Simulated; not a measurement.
# NbCN3: a trial structure relaxed, part 2 of 3

Aim: relax a trial structure of NbCN3 and see where it ends.

DFT PBE, scalar-relativistic, plane waves, PAW. Earlier steps stand in the parts before.

## 3. Coarse relaxation

The input, input.yaml:

```yaml
crystal:
  lattice:
    - [3.63591713, 0.0, 0.0]
    - [0.0, 3.75320478, 0.0]
    - [0.0, 0.0, 3.9511863]
  atoms:
    - { symbol: Nb, position: [0.5, 0.5, 0.5] }
    - { symbol: C, position: [0.0, 0.0, 0.0] }
    - { symbol: "N", position: [0.0, 0.5, 0.5] }
    - { symbol: "N", position: [0.5, 0.5, 0.0] }
    - { symbol: "N", position: [0.5, 0.0, 0.5] }
basis:
  ecutwfc: 420
kpoints:
  mp_grid: { grid: [6, 4, 4] }
hamiltonian:
  xc: pbe
scf:
  occupations: { method: gaussian, width: 0.1 }
  lower_state_search: "off"
output:
  forces: true
  stress: true
  eigenvalues: true
  populations: true
magnetization:
  spin_polarized: true
relax:
  adjacent_minimum: "off"
  f_tol: 0.04
  max_steps: 70
  cell: { stress_tol: 0.4 }
```

On the command line:

```
$ dft run input.yaml --threads 1 --pin off --max-ram 2560MiB --backend cpu --events-out ev --progress --plain --runs-dir out
```

What it wrote:

```text
Warning: RAYON_NUM_THREADS=1 ignored (pool sized by the plan → 1); use --threads N
band count auto-derived: 23 (N_el = 32.0; filled up to band 16; 21 by the electrons, moments and atoms)
Engine: dft, aarch64-unknown-linux-gnu
Pseudopotentials: kind: paw
Pseudopotential: Nb, paw, valence charge 13, recommended cutoff 420 eV (normal), Nb.paw
Pseudopotential: C, paw, valence charge 4, recommended cutoff 420 eV (normal), C.paw
Pseudopotential: N, paw, valence charge 5, recommended cutoff 420 eV (normal), N.paw
Functional definition: PBE
  parameter kappa = 0.804
  parameter beta = 0.06672455060314922
  exchange = pbe_x(kappa = kappa, mu = beta*pi^2/3)
  correlation = pbe_c(beta = beta)
Crystal: 5 atoms, lattice volume = 53.919 Å³
Basis set: ecut = 420 eV, 1037 PW (Γ), exchange–correlation on 50×54×54 points (8 copies of the dense FFT grid, shifted against one another)
Bands: 23, of which v1, the nominal top of the filled ones, is band 16 counted from 1 (15 counted from 0)
Symmetry: 8 space group operations
Space group: Pmmm (ITA 47), of the structure as read, at distance tolerance 3.8e-5 Å
k-points: 36 of 96
Non-local potential: Nb, projectors of the file, l = 0: 3, l = 1: 2, l = 2: 2, l = 3: 1
Non-local potential: C, projectors of the file, l = 0: 2, l = 1: 2, l = 2: 1
Non-local potential: N, projectors of the file, l = 0: 2, l = 1: 2, l = 2: 1
PAW form: soft (Blöchl's): semilocal exchange-correlation on the pseudo side does not see the compensation charge
PAW one-centre angular grid: Nb, 590 points (default); XC on 64 Gauss nodes
PAW one-centre angular grid: C, 110 points (default); XC on 64 Gauss nodes
PAW one-centre angular grid: N, 110 points (default); XC on 64 Gauss nodes
Initial density: superposition of atomic densities (chi_scale 0.1, normalization cell, long waves kept (reshape's long-wave potential 0.00 eV rms))
Initial wavefunctions: pseudopotential atomic-orbital guess
Functional: x = pbe(κ = 0.804, μ = 0.2195149727645171), c = pbe(β = 0.06672455060314922)
SCF iter   1: F=—  HF=-5946.879288 eV  |F-HF|=—  |Δ(HF+E_count)|=         —  Δρ=8.72e-2 (↑8.72e-2 ↓8.72e-2)  dr2=2.30e1  dr2_m=0.00e0  M=0.000 μB ∫|m|=0.000 μB  β_m=0.30  ethr=3.10e-3  ⟨swp⟩=5.6  Hψ=3804  notcnv=0  defer=8
preconditioner: auto → Kerker (q_TF=auto, 2.501 Å⁻¹)  [metal: Δε(μ)=0.018 eV  Ē_g=9.654 eV  σ=0.100 eV  W_gap=0.10  n_scr=18 (ndim 8)  ℏωp=24.8 eV  f_vac=0.000  D(μ)=6.38/eV (n_scr^D=84)]
spin=Collinear: Kerker preconditioning applied to the charge; magnetization (m = ρ↑ − ρ↓) channel mixes plain (no charge-response kernel on spin).
SCF iter   2: F=—  HF=-5943.334990 eV  |F-HF|=—  |Δ(HF+E_count)|=    3.54e0  Δρ=4.34e-2 (↑4.34e-2 ↓4.34e-2)  dr2=6.26e0  dr2_m=0.00e0  M=0.000 μB ∫|m|=0.000 μB  β_m=0.40  ethr=3.10e-3  ⟨swp⟩=2.1  Hψ=1707  notcnv=0  defer=78
SCF iter   3: F=—  HF=-5942.844963 eV  |F-HF|=—  |Δ(HF+E_count)|=   4.90e-1  Δρ=4.78e-2 (↑4.78e-2 ↓4.78e-2)  dr2=6.66e0  dr2_m=0.00e0  M=0.000 μB ∫|m|=0.000 μB  β_m=0.31  ethr=3.10e-3  ⟨swp⟩=2.2  Hψ=1658  notcnv=0  defer=82
SCF iter   4: F=—  HF=-5939.063678 eV  |F-HF|=—  |Δ(HF+E_count)|=    3.78e0  Δρ=9.14e-2 (↑9.14e-2 ↓8.56e-2)  dr2=2.71e0  dr2_m=3.38e0  M=4.955 μB ∫|m|=4.955 μB  ethr=3.10e-3  ⟨swp⟩=2.2  Hψ=1270  notcnv=0  defer=59
Mixer restart at iter 4: flushing history
SCF iter   5: F=—  HF=-5941.799703 eV  |F-HF|=—  |Δ(HF+E_count)|=         —  Δρ=3.53e-2 (↑3.26e-2 ↓3.53e-2)  dr2=9.37e-1  dr2_m=3.13e-1  M=3.099 μB ∫|m|=3.162 μB  β_m=0.31  ethr=3.10e-3  ⟨swp⟩=3.6  Hψ=4075  notcnv=0  defer=49
SCF iter   6: F=—  HF=-5941.877001 eV  |F-HF|=—  |Δ(HF+E_count)|=   7.73e-2  Δρ=3.29e-2 (↑3.26e-2 ↓3.29e-2)  dr2=4.17e-1  dr2_m=4.51e-1  M=2.383 μB ∫|m|=2.500 μB  β_m=0.40  ethr=2.93e-3  ⟨swp⟩=2.0  Hψ=2426  notcnv=0  defer=56
SCF iter   7: F=—  HF=-5942.042950 eV  |F-HF|=—  |Δ(HF+E_count)|=   1.66e-1  Δρ=2.41e-2 (↑2.31e-2 ↓2.41e-2)  dr2=6.29e-2  dr2_m=2.51e-1  M=2.205 μB ∫|m|=2.320 μB  β_m=0.27  ethr=1.30e-3  ⟨swp⟩=1.9  Hψ=1898  notcnv=0  defer=102
SCF iter   8: F=—  HF=-5942.226606 eV  |F-HF|=—  |Δ(HF+E_count)|=   1.84e-1  Δρ=1.76e-2 (↑1.58e-2 ↓1.76e-2)  dr2=5.02e-2  dr2_m=1.25e-1  M=1.805 μB ∫|m|=1.923 μB  β_m=0.57  ethr=1.97e-4  ⟨swp⟩=2.1  Hψ=2772  notcnv=0  defer=110
SCF iter   9: F=—  HF=-5942.380518 eV  |F-HF|=—  |Δ(HF+E_count)|=   1.54e-1  Δρ=8.33e-3 (↑8.33e-3 ↓8.32e-3)  dr2=7.72e-2  dr2_m=1.58e-2  M=1.165 μB ∫|m|=1.244 μB  β_m=0.54  ethr=1.57e-4  ⟨swp⟩=2.0  Hψ=2803  notcnv=0  defer=114
SCF iter  10: F=—  HF=-5942.382758 eV  |F-HF|=—  |Δ(HF+E_count)|=   2.24e-3  Δρ=6.42e-3 (↑6.42e-3 ↓4.88e-3)  dr2=1.06e-2  dr2_m=1.12e-2  M=1.053 μB ∫|m|=1.142 μB  β_m=0.77  ethr=1.57e-4  ⟨swp⟩=1.3  Hψ=2199  notcnv=0  defer=107
SCF iter  11: F=—  HF=-5942.392303 eV  |F-HF|=—  |Δ(HF+E_count)|=   9.55e-3  Δρ=4.63e-3 (↑4.63e-3 ↓3.36e-3)  dr2=1.23e-2  dr2_m=5.77e-3  M=0.988 μB ∫|m|=1.136 μB  β_m=0.88  ethr=3.31e-5  ⟨swp⟩=2.0  Hψ=2314  notcnv=0  defer=105
SCF iter  12: F=—  HF=-5942.402208 eV  |F-HF|=—  |Δ(HF+E_count)|=   9.91e-3  Δρ=4.48e-3 (↑4.48e-3 ↓2.76e-3)  dr2=7.47e-3  dr2_m=5.53e-3  M=0.891 μB ∫|m|=1.276 μB  β_m=0.94  ethr=3.31e-5  ⟨swp⟩=2.0  Hψ=2127  notcnv=0  defer=104
SCF iter  13: F=—  HF=-5942.415115 eV  |F-HF|=—  |Δ(HF+E_count)|=   1.29e-2  Δρ=4.78e-3 (↑3.32e-3 ↓4.78e-3)  dr2=3.60e-3  dr2_m=7.78e-3  M=0.796 μB ∫|m|=1.484 μB  β_m=0.97  ethr=2.34e-5  ⟨swp⟩=2.1  Hψ=2147  notcnv=0  defer=104
SCF iter  14: F=—  HF=-5942.415257 eV  |F-HF|=—  |Δ(HF+E_count)|=   1.43e-4  Δρ=5.06e-3 (↑3.09e-3 ↓5.06e-3)  dr2=5.13e-3  dr2_m=7.91e-3  M=0.787 μB ∫|m|=1.480 μB  β_m=0.76  ethr=1.13e-5  ⟨swp⟩=1.0  Hψ=1750  notcnv=0  defer=102
SCF iter  15: F=—  HF=-5942.425597 eV  |F-HF|=—  |Δ(HF+E_count)|=   1.03e-2  Δρ=5.96e-3 (↑2.17e-3 ↓5.96e-3)  dr2=1.56e-2  dr2_m=7.83e-3  M=0.768 μB ∫|m|=1.641 μB  β_m=0.12  ethr=1.13e-5  ⟨swp⟩=2.0  Hψ=2087  notcnv=0  defer=102
SCF iter  16: F=—  HF=-5942.428788 eV  |F-HF|=—  |Δ(HF+E_count)|=   3.19e-3  Δρ=3.30e-3 (↑3.30e-3 ↓3.28e-3)  dr2=4.22e-4  dr2_m=5.17e-3  M=0.792 μB ∫|m|=1.713 μB  β_m=0.64  ethr=1.13e-5  ⟨swp⟩=2.1  Hψ=2236  notcnv=0  defer=102
SCF iter  17: F=—  HF=-5942.432247 eV  |F-HF|=—  |Δ(HF+E_count)|=   3.46e-3  Δρ=3.26e-3 (↑3.26e-3 ↓2.86e-3)  dr2=9.82e-4  dr2_m=4.43e-3  M=0.830 μB ∫|m|=1.804 μB  β_m=0.09  ethr=1.32e-6  ⟨swp⟩=2.0  Hψ=2491  notcnv=0  defer=99
SCF iter  18: F=—  HF=-5942.435869 eV  |F-HF|=—  |Δ(HF+E_count)|=   3.62e-3  Δρ=3.19e-3 (↑3.19e-3 ↓2.45e-3)  dr2=1.17e-3  dr2_m=3.53e-3  M=0.832 μB ∫|m|=1.886 μB  β_m=0.56  ethr=1.32e-6  ⟨swp⟩=2.0  Hψ=2420  notcnv=0  defer=101
SCF iter  19: F=—  HF=-5942.446862 eV  |F-HF|=—  |Δ(HF+E_count)|=   1.10e-2  Δρ=2.12e-3 (↑1.62e-3 ↓2.12e-3)  dr2=7.94e-3  dr2_m=3.74e-4  M=0.843 μB ∫|m|=2.320 μB  β_m=0.83  ethr=1.32e-6  ⟨swp⟩=3.3  Hψ=3453  notcnv=0  defer=103
SCF iter  20: F=—  HF=-5942.446285 eV  |F-HF|=—  |Δ(HF+E_count)|=   5.77e-4  Δρ=1.42e-3 (↑1.42e-3 ↓1.05e-3)  dr2=3.15e-3  dr2_m=3.06e-4  M=0.849 μB ∫|m|=2.331 μB  β_m=0.92  ethr=1.32e-6  ⟨swp⟩=2.1  Hψ=2594  notcnv=0  defer=106
SCF iter  21: F=—  HF=-5942.446750 eV  |F-HF|=—  |Δ(HF+E_count)|=   4.65e-4  Δρ=5.94e-4 (↑5.94e-4 ↓5.07e-4)  dr2=4.07e-4  dr2_m=7.25e-5  M=0.838 μB ∫|m|=2.198 μB  β_m=0.76  ethr=1.32e-6  ⟨swp⟩=2.0  Hψ=2390  notcnv=0  defer=106
SCF iter  22: F=—  HF=-5942.446801 eV  |F-HF|=—  |Δ(HF+E_count)|=   5.07e-5  Δρ=2.47e-4 (↑2.47e-4 ↓1.54e-4)  dr2=1.43e-5  dr2_m=1.74e-5  M=0.845 μB ∫|m|=2.218 μB  β_m=0.83  ethr=1.27e-6  ⟨swp⟩=2.0  Hψ=1951  notcnv=0  defer=107
SCF iter  23: F=—  HF=-5942.446551 eV  |F-HF|=—  |Δ(HF+E_count)|=   2.50e-4  Δρ=1.53e-4 (↑5.49e-5 ↓1.53e-4)  dr2=1.98e-5  dr2_m=3.64e-6  M=0.847 μB ∫|m|=2.241 μB  β_m=0.85  ethr=4.48e-8  ⟨swp⟩=2.1  Hψ=2628  notcnv=0  defer=108
SCF iter  24: F=—  HF=-5942.446552 eV  |F-HF|=—  |Δ(HF+E_count)|=   1.06e-6  Δρ=7.44e-5 (↑4.65e-5 ↓7.44e-5)  dr2=7.18e-6  dr2_m=8.05e-7  M=0.846 μB ∫|m|=2.240 μB  β_m=0.89  ethr=4.48e-8  ⟨swp⟩=1.6  Hψ=1883  notcnv=0  defer=108
SCF iter  25: F=—  HF=-5942.446552 eV  |F-HF|=—  |Δ(HF+E_count)|=   2.48e-7  Δρ=2.88e-5 (↑1.77e-5 ↓2.88e-5)  dr2=3.82e-7  dr2_m=2.02e-7  M=0.846 μB ∫|m|=2.239 μB  β_m=0.89  ethr=2.24e-8  ⟨swp⟩=2.2  Hψ=2095  notcnv=0  defer=108
SCF iter  26: F=—  HF=-5942.446552 eV  |F-HF|=—  |Δ(HF+E_count)|=   2.60e-7  Δρ=1.73e-5 (↑5.62e-6 ↓1.73e-5)  dr2=1.74e-7  dr2_m=5.39e-8  M=0.846 μB ∫|m|=2.238 μB  β_m=0.94  ethr=1.19e-9  ⟨swp⟩=2.0  Hψ=2304  notcnv=0  defer=108
iter 27 did not close the SCF: its close was put off for a magnetic moment that had not settled (scf_convergence_deferred on its scf_iter line)
SCF iter  27: F=-5942.446552 eV  HF=-5942.446552 eV  |F-HF|=4.89e-8  |Δ(HF+E_count)|=   6.83e-8  Δρ=6.39e-6 (↑6.32e-6 ↓6.39e-6)  dr2=6.15e-8  dr2_m=9.10e-9  M=0.846 μB ∫|m|=2.238 μB  β_m=0.97  ethr=3.13e-10  ⟨swp⟩=8.4  Hψ=6555  notcnv=0
iter 28 did not close the SCF: its close was put off until two iterations running show no level that it waits for move by more than its bar (scf_convergence_deferred on its scf_iter line)
SCF iter  28: F=-5942.446552 eV  HF=-5942.446552 eV  |F-HF|=1.86e-9  |Δ(HF+E_count)|=   2.24e-9  Δρ=1.71e-6 (↑1.71e-6 ↓1.63e-6)  dr2=2.84e-9  dr2_m=7.68e-10  M=0.846 μB ∫|m|=2.238 μB  β_m=0.99  ethr=1.92e-10  ⟨swp⟩=1.9  Hψ=4425  notcnv=0
SCF iter  29: F=-5942.446552 eV  HF=-5942.446552 eV  |F-HF|=2.27e-11  |Δ(HF+E_count)|=  6.88e-10  Δρ=3.23e-7 (↑3.23e-7 ↓2.82e-7)  dr2=7.54e-11  dr2_m=3.17e-11  M=0.846 μB ∫|m|=2.238 μB  ethr=8.87e-12  ⟨swp⟩=1.1  Hψ=4157  notcnv=0
SCF 1 converged in 29 iterations: F = -5942.446552 eV  dr2 = 7.54e-11
relax step   1: F+E_penalty+E_count = -5942.44655225 eV  Δ(F+E_penalty+E_count) = +0.000e0 eV  max|allowed force component| = 4.465e-29 eV/Å  Δτ_max = 0.0000 Å  P = +48.054 GPa  Ω = 53.919 Å³  (29 SCF iters, dr2 threshold 1.00e-7 eV, accepted)
[... from here on, the SCF cycles and remarks between the steps are left out ...]
relax step   2: F+E_penalty+E_count = -5943.80967998 eV  Δ(F+E_penalty+E_count) = -1.363e0 eV  max|allowed force component| = 1.073e-29 eV/Å  Δτ_max = 0.0000 Å  P = +18.918 GPa  Ω = 60.343 Å³  energy of the carried Pulay correction = -2.139e-2 eV  (14 SCF iters, dr2 threshold 5.00e-7 eV, accepted)
relax step   3: F+E_penalty+E_count = -5944.19894561 eV  Δ(F+E_penalty+E_count) = -3.893e-1 eV  max|allowed force component| = 2.272e-29 eV/Å  Δτ_max = 0.0000 Å  P = +3.801 GPa  Ω = 65.299 Å³  energy of the carried Pulay correction = -3.621e-2 eV  (14 SCF iters, dr2 threshold 5.00e-7 eV, accepted)
relax step   4: F+E_penalty+E_count = -5944.23213986 eV  Δ(F+E_penalty+E_count) = -3.319e-2 eV  max|allowed force component| = 3.581e-29 eV/Å  Δτ_max = 0.0000 Å  P = -0.995 GPa  Ω = 67.079 Å³  energy of the carried Pulay correction = -4.083e-2 eV  (13 SCF iters, dr2 threshold 5.00e-7 eV, accepted)
relax step   5: F+E_penalty+E_count = -5944.24269922 eV  Δ(F+E_penalty+E_count) = -1.056e-2 eV  max|allowed force component| = 1.112e-29 eV/Å  Δτ_max = 0.0000 Å  P = +0.283 GPa  Ω = 66.629 Å³  energy of the carried Pulay correction = -3.972e-2 eV  (10 SCF iters, dr2 threshold 5.00e-7 eV, accepted)
relax step   6: F+E_penalty+E_count = -5944.37577600 eV  Δ(F+E_penalty+E_count) = -1.331e-1 eV  max|allowed force component| = 1.112e-29 eV/Å  Δτ_max = 0.0000 Å  P = +2.676 GPa  Ω = 66.629 Å³  stress off target by 3.79e0 GPa  SCF on the basis re-selected at this cell (its energy is not comparable with the rows above)  (10 SCF iters)
relax step   7: F+E_penalty+E_count = -5944.38447318 eV  Δ(F+E_penalty+E_count) = -8.697e-3 eV  max|allowed force component| = 2.051e-29 eV/Å  Δτ_max = 0.0000 Å  P = +0.592 GPa  Ω = 67.597 Å³  energy of the carried Pulay correction = -3.183e-3 eV  (9 SCF iters, dr2 threshold 5.00e-7 eV, accepted)
relax step   8: F+E_penalty+E_count = -5944.38404932 eV  Δ(F+E_penalty+E_count) = +4.239e-4 eV  max|allowed force component| = 4.812e-30 eV/Å  Δτ_max = 0.0000 Å  P = +0.036 GPa  Ω = 67.870 Å³  energy of the carried Pulay correction = -4.144e-3 eV  (8 SCF iters, dr2 threshold 5.00e-7 eV, accepted)
relax step   9: F+E_penalty+E_count = -5944.38847780 eV  Δ(F+E_penalty+E_count) = -4.428e-3 eV  max|allowed force component| = 1.824e-30 eV/Å  Δτ_max = 0.0000 Å  P = +0.050 GPa  Ω = 67.870 Å³  stress off target by 6.12e-2 GPa  SCF on the basis re-selected at this cell (its energy is not comparable with the rows above)  (6 SCF iters)
basis re-selected at this cell: Δ(F+E_penalty+E_count) = -4.428e-3 eV, ΔP = +0.014 GPa vs the last step (what re-selecting the basis moved, of the pressure what is left beyond the Pulay correction that the steps carried, after the strain that the cell walked since its last selection, with what the two solves' SCF thresholds leave and, on support functions, any second-order correction that the steps lacked; it is no measure of the basis error at this ecutwfc). This SCF's stress stands 6.12e-2 GPa from its target on what of the cell is left free (relax.cell.stress_tol is 4.00e-1 GPa) and its largest allowed force component is 1.82e-30 eV/Å (relax.f_tol is 4.00e-2 eV/Å): within both
SCF converged after 6 iterations
Magnetization: 1.6984 μB (16.8492 up, 15.1508 down)
Absolute magnetization: 4.0543 μB (∫|ρ↑−ρ↓|, with the PAW one-centre terms)
Spin contamination: 0.7633 ħ² per cell (⟨S²⟩ above its minimum at these occupations)
Per-site moments (μB) at R_I (Å): [(-0.10143543575231541, 0.8394255984179482), (-0.9293722258046299, 1.1872043963163306), (0.7984953726553558, 0.8449693325640893), (0.7846975316660237, 0.8395349566000765), (0.784628429172663, 0.8394255984179482)]
Free energy (F): -5944.388478 eV
Harris-Foulkes:  -5944.388478 eV  (|F-HF|=1.25e-9)
Internal energy: -5944.374532 eV  (E = F + TS)
E sigma→0 (E₀):  -5944.381505 eV
Entropy (-TS):   -0.013946 eV (-2.789 meV/atom)
Fermi energy:    6.164847 eV
--- Per-component energies (eV) ---
  E_band       = -224.779141
  E_kinetic    = 838.635741
  E_local      = -1970.158179  (includes V_loc(G=0)·N_el)
  E_nonlocal   = 285.185859
  E_hartree    = 636.447445
  E_xc         = -393.149292
  E_vxc        = -486.798221  (∫ρ·V_xc dr)
  E_paw        = -3548.423573  (= ΣΔE_a)
  E_vpaw       = -164.540227  (= ΣTr[D̂ρ^β])
  E_aug_tail   = 0.000256  (compensation charges beyond the density's cutoff)
  E_ewald      = -1792.912789
  E_smearing   = -0.013946  (= −TS)
  E_closure    = 0.000000  (closes the sum)
  Σ components = -5944.388478   (vs F -5944.388478, Δ=0.00e0)
--- Forces (eV/Å), atoms counted from 1 ---
  atom   1  Nb     0.00000000     0.00000000     0.00000000
  atom   2  C     -0.00000000     0.00000000     0.00000000
  atom   3  N      0.00000000     0.00000000     0.00000000
  atom   4  N      0.00000000     0.00000000     0.00000000
  atom   5  N      0.00000000     0.00000000     0.00000000
  max |Σ_I F_I| component: 6.66e-30 eV/Å
--- Stress (GPa, compression-positive) ---
        0.053956      -0.000000      -0.000000
       -0.000000       0.061234       0.000000
       -0.000000       0.000000       0.033655
  P = ⅓ Tr σ = 0.0496 GPa (0.496 kbar)
--- Band table (eV; the first three rows and the last of 72) ---
  k-point 0 ↑: bands = ["-48.2573", "-24.4188", "-24.4185", "-24.3879", "-8.3744", "-7.3481", "-7.2955", "-1.1622", "3.2586", "3.2948", "3.2955", "5.1465", "5.1562", "5.1563", "5.8576", "5.8579", "5.9088", "7.7708", "7.7840", "7.7840", "8.2811", "8.3400", "8.3401"]
  k-point 1 ↑: bands = ["-48.2567", "-24.4580", "-24.4166", "-24.3857", "-8.1090", "-7.2918", "-7.0111", "-1.3954", "2.7772", "3.2282", "3.2584", "4.5148", "4.5289", "4.6705", "4.9593", "5.7766", "5.8259", "7.7317", "7.8210", "8.0058", "8.0614", "9.2671", "9.2796"]
  k-point 2 ↑: bands = ["-48.2561", "-24.4970", "-24.4144", "-24.3835", "-7.9101", "-7.2726", "-6.5165", "-1.5646", "1.3631", "3.1163", "3.1357", "4.2049", "4.2267", "4.7712", "4.8655", "5.8105", "5.8562", "7.0513", "7.7449", "7.7970", "7.8587", "10.5233", "10.5372"]
  k-point 35 ↓: bands = ["-48.3765", "-24.6086", "-24.6082", "-24.5764", "-4.8705", "-4.8705", "-4.8245", "-2.9833", "1.7355", "1.7875", "1.8099", "1.8394", "1.8400", "2.5049", "6.8448", "6.8554", "6.8560", "8.1722", "8.2158", "8.2161", "12.2016", "12.2024", "12.2220"]
--- Relaxed structure (7 steps of the walk, 7 accepted, 2 SCFs on fresh bases) ---
  F+E_penalty+E_count = -5944.38847780 eV   max|allowed force component| = 1.824e-30 eV/Å   (the final SCF, on the basis selected at the relaxed cell)
  cell:  # Å, volume = 67.8703 Å³
    - [4.096821006371342, -3.104613739518299e-33, -1.390169674482765e-33]
    - [-3.204883781203821e-33, 4.069942295359748, -1.4350138577772694e-33]
    - [-1.5107108264845851e-33, -1.5107108264845851e-33, 4.070472516848857]
  atoms:
    - { symbol: Nb, position: [0.5, 0.5, 0.49999999999999994] }
    - { symbol: C, position: [-3.626140026690536e-35, -6.879320428911257e-35, 4.118046071574423e-84] }
    - { symbol: N, position: [-1.10336043893451e-34, 0.5, 0.49999999999999994] }
    - { symbol: N, position: [0.5, 0.5, 4.276423536147513e-50] }
    - { symbol: N, position: [0.5, 1.8096300941786372e-34, 0.49999999999999994] }
--- Löwdin populations: 5 sites ---
  site symbol       q [e]    m [muB]
     0     Nb     11.8616    -0.2744
     1      C      3.8591    -1.0997
     2      N      5.3942     1.0335
     3      N      5.3884     1.0181
     4      N      5.3883     1.0181
  spilling = 0.003384 (of n_electrons = 32.000000)
```

Run time: 66 s. Hardware: 1 thread of Arm Neoverse V2, shared host; peak memory 0.39 GiB.

The steps of the relaxation:

| step | energy from step 1 (eV/cell) | largest force component (eV/Å) | pressure (GPa) | volume (Å³) |
| --- | --- | --- | --- | --- |
| 1 | 0.0000 | 0.0000 | 48.05 | 53.92 |
| 2 | -1.3631 | 0.0000 | 18.92 | 60.34 |
| 3 | -1.7524 | 0.0000 | 3.80 | 65.30 |
| 4 | -1.7856 | 0.0000 | -0.99 | 67.08 |
| 5 | -1.7961 | 0.0000 | 0.28 | 66.63 |
| 6 | -1.9292 | 0.0000 | 2.68 | 66.63 |
| 7 | -1.9379 | 0.0000 | 0.59 | 67.60 |
| 8 | -1.9375 | 0.0000 | 0.04 | 67.87 |
| 9 | -1.9419 | 0.0000 | 0.05 | 67.87 |

Step 1 is the start. Steps 6, 9 each repeat the geometry before them on a plane-wave basis chosen anew, so the energy can jump there without any move.

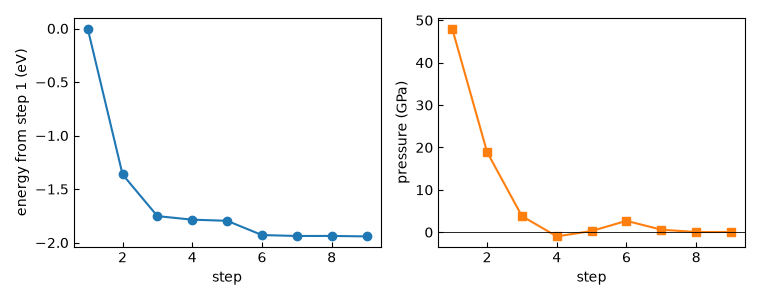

Energy and pressure along the relaxation.

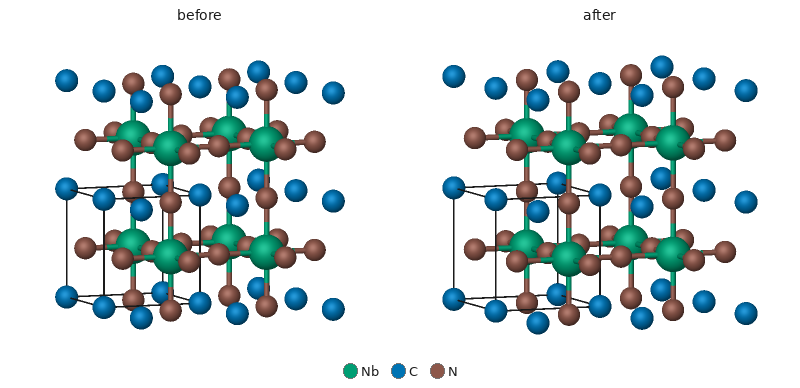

The structure before (left) and after (right) the relaxation, drawn at the same scale.

|  | before | after | change |
| --- | --- | --- | --- |
| a (Å) | 3.636 | 4.097 | +12.7 % |
| b (Å) | 3.753 | 4.070 | +8.4 % |
| c (Å) | 3.951 | 4.070 | +3.0 % |
| volume (Å³/atom) | 10.78 | 13.57 | +25.9 % |
| shortest distance (Å) | 1.818 | 2.035 | +11.9 % |
| space group (0.01 Å) | Pmmm | P4/mmm | changed |

Per atom:

| atom | moment in the atom's sphere (μB) | Löwdin electrons |
| --- | --- | --- |
| Nb1 | -0.10 | 11.86 |
| C2 | -0.93 | 3.86 |
| N3 | 0.80 | 5.39 |
| N4 | 0.78 | 5.39 |
| N5 | 0.78 | 5.39 |

(Continued in part 3 of 3.)
